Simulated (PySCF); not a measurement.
**Run report: C6H10OS, NMR shielding calculation**

The run: NMR shielding calculation of C6H10OS. Method and program: GIAO TPSS/pcSseg-1 NMR shielding, non-relativistic, gas phase (PySCF 2.14.0).

The run did not end well. The geometry comes from this level: GFN2-xTB.

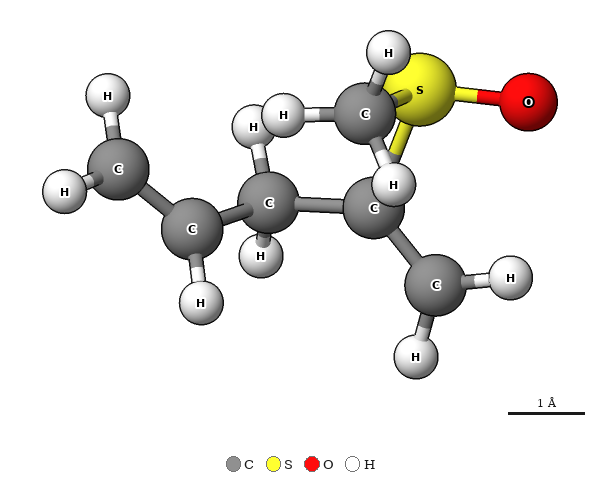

The structure as given in the input (ball-and-stick view, seen at a tilt). Bond lengths as drawn: C–C 1.32 to 1.50 Å, C–H 1.08 to 1.09 Å, C–S 1.84 to 1.85 Å and O–S 1.46 Å.

Input file:
```
{"job": {"kind": "nmr", "xc": "TPSS", "basis": "pcSseg-1", "pop": false, "scf": {"diis": false, "max_cycle": 66}}, "charge": 0, "multiplicity": 1}
C     -1.855575     1.757255    -0.077879
C     -1.446641     0.709433     0.612429
C     -1.258267    -0.663599     0.035743
C      0.142945    -1.156501     0.227586
C      0.606232    -1.885320     1.222045
S      1.293582    -0.723464    -1.137330
C      1.713207     0.944304    -0.452199
O      2.491286    -1.537430    -0.933910
H     -1.986660     2.723698     0.378307
H     -2.086994     1.689458    -1.128726
H     -1.218902     0.798787     1.666463
H     -1.493758    -0.651232    -1.030428
H     -1.947968    -1.347483     0.539563
H     -0.000687    -2.212951     2.050092
H      1.640339    -2.192207     1.219347
H      0.820732     1.558296    -0.452291
H      2.473560     1.374167    -1.096274
H      2.104810     0.821106     0.551525
```

The first line tells a small driver script what to run in PySCF; the rest is the geometry in Å.

Launched with:
```bash
OMP_NUM_THREADS=1 python <driver script> task.json out
```

The program's output:
```
final grid: 143928 points
cycle   1  E = -707.7554011849  dE =  1.028e+00  |g| = 1.085e+00  |ddm| = 4.032e+00
cycle   2  E = -705.3627960793  dE =  2.393e+00  |g| = 3.260e+00  |ddm| = 7.272e+00
cycle   3  E = -700.7026030538  dE =  4.660e+00  |g| = 6.040e+00  |ddm| = 9.236e+00
cycle   4  E = -677.2815492711  dE =  2.342e+01  |g| = 7.937e+00  |ddm| = 1.950e+01
cycle   5  E = -529.7268916271  dE =  1.476e+02  |g| = 2.159e+01  |ddm| = 7.104e+01
cycle   6  E = -513.9308858276  dE =  1.580e+01  |g| = 2.195e+01  |ddm| = 7.658e+01
cycle   7  E = -377.2294201165  dE =  1.367e+02  |g| = 2.403e+01  |ddm| = 3.587e+01
cycle   8  E = -71.8812347621  dE =  3.053e+02  |g| = 2.814e+01  |ddm| = 4.182e+01
cycle   9  E = -182.6565366154  dE = -1.108e+02  |g| = 3.776e+01  |ddm| = 5.530e+01
cycle  10  E = -75.4122578762  dE =  1.072e+02  |g| = 2.802e+01  |ddm| = 5.403e+01
[... 46 cycles left out ...]
cycle  57  E = -181.7687464265  dE = -1.063e+02  |g| = 3.763e+01  |ddm| = 5.396e+01
cycle  58  E = -75.4676622395  dE =  1.063e+02  |g| = 2.802e+01  |ddm| = 5.396e+01
cycle  59  E = -181.7687464265  dE = -1.063e+02  |g| = 3.763e+01  |ddm| = 5.396e+01
cycle  60  E = -75.4676622395  dE =  1.063e+02  |g| = 2.802e+01  |ddm| = 5.396e+01
cycle  61  E = -181.7687464265  dE = -1.063e+02  |g| = 3.763e+01  |ddm| = 5.396e+01
cycle  62  E = -75.4676622395  dE =  1.063e+02  |g| = 2.802e+01  |ddm| = 5.396e+01
cycle  63  E = -181.7687464265  dE = -1.063e+02  |g| = 3.763e+01  |ddm| = 5.396e+01
cycle  64  E = -75.4676622395  dE =  1.063e+02  |g| = 2.802e+01  |ddm| = 5.396e+01
cycle  65  E = -181.7687464265  dE = -1.063e+02  |g| = 3.763e+01  |ddm| = 5.396e+01
cycle  66  E = -75.4676622395  dE =  1.063e+02  |g| = 2.802e+01  |ddm| = 5.396e+01
SCF not converged, last energy = -75.4676622395
```

Outcome:

| quantity | value |
| --- | --- |
| outcome | not converged |
| total energy | −75.467662 hartree |
| HOMO | −115.10 eV |
| LUMO | −111.75 eV |
| dipole moment | 669.15 D |
| hardware | 1 CPU thread, shared host |
| wall time | 2.9 min |
| peak memory | 0.8 GiB |

What went wrong:

Some settings of this run were drawn to be unusual or wrong. The run did not converge. At least one of its steps failed, so the values that rest on that step are not results.

Hardware: one thread of Arm Neoverse V2. The machine was shared with other jobs.
